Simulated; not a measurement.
## Electronic structure of NOSi (SMILES N1=[Si]O1) (doublet) in real space

```yaml
atoms:
  - { symbol: N, position_ang: [0.5640, 0.3913, 0.2328] }
  - { symbol: O, position_ang: [-0.7440, 0.5925, -0.2039] }
  - { symbol: Si, position_ang: [-0.0045, -0.7886, -0.9484] }
```

Geometry: PBE0-D3(BJ)/def2-SVP.

Theory: isolated molecule in a Gaussian basis; Kohn-Sham density functional theory, functional PBE0.

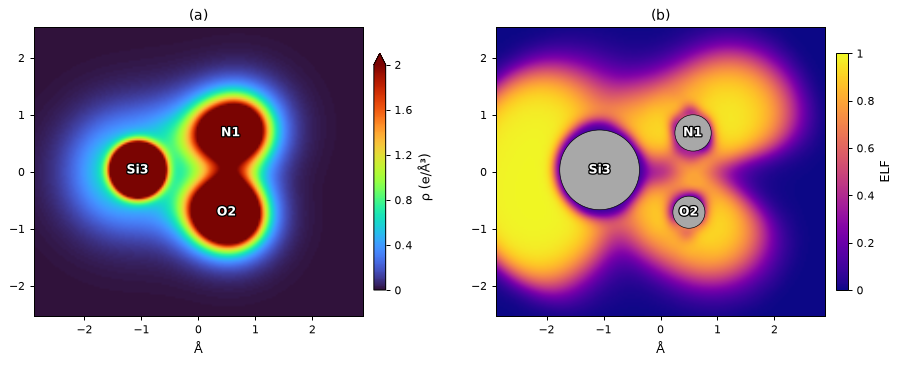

Figure 1. (a) total electron density; (b) ELF on the molecular plane. Grey discs cover the atomic cores in the ELF map.

Describe what can be read from this map.

Answer.
- The plane passes through N, O and Si nuclei.
- N–O (1.39 Å): ρ at the midpoint is about 2.2 e/Å³; the ELF peaks at about 0.80 between the atoms: localised, covalent bonding.
- Si–O (1.73 Å): the density is about 0.97 e/Å³ at the midpoint; the ELF peaks at about 0.80 between the atoms: a polar covalent bond.
- Si–N (1.76 Å): the density is about 1 e/Å³ at the midpoint; the ELF peaks at about 0.85 between the atoms (a shared but strongly polarised pair).
- The ELF also peaks beside O2, Si3 and N1, away from the bonds: non-bonding electrons, paired or unpaired.

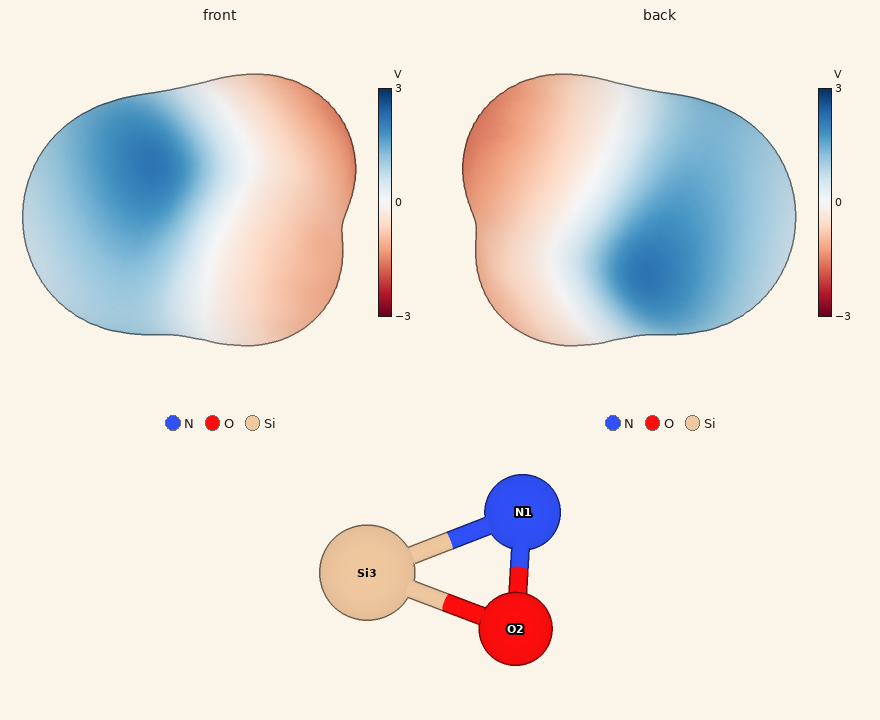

Figure 2. The molecular electrostatic potential painted on the density surface at 0.002 e/bohr³, seen from the front and from behind; the colour scale runs from red (negative) to blue (positive). The bare structure is drawn below in the same view.

Where is the surface potential most negative and most positive?

Answer. The most negative region (about −1.5 V) lies over N1, the most positive (about +2.2 V) over Si3. N1 is a likely acceptor of a hydrogen bond.

How polar is the molecule by this calculation?

Answer. Its dipole moment is 2.76 D.

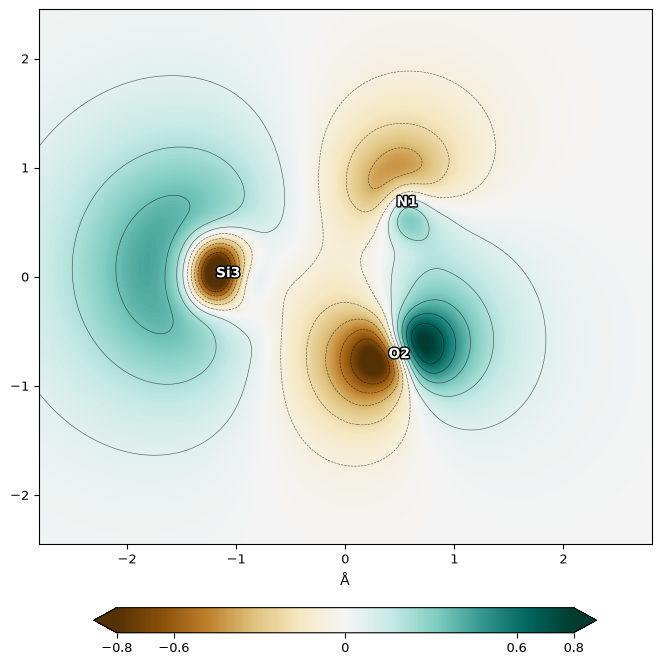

Figure 3. The HOMO−1 (β) on the molecular plane (values in Å⁻³ᐟ²; the overall sign is arbitrary).

Describe this orbital and give its energy.

Answer. By Hirshfeld shares it lies mainly on Si3 (about 70 %), O2 (about 20 %) and N1 (about 10 %); it is symmetric in the molecular plane (an in-plane orbital: σ, lone-pair or in-plane π type). Its energy is −9.25 eV.

Run time: the run behind this (3 atoms in its input) needed 12 s on one thread of AMD EPYC (Zen 3). Launch command: `dft run input.yaml --threads 1 --pin off --max-ram 2610MiB --events-out events.jsonl --progress --plain --runs-dir runs`. The host was shared, and the program was a development build.
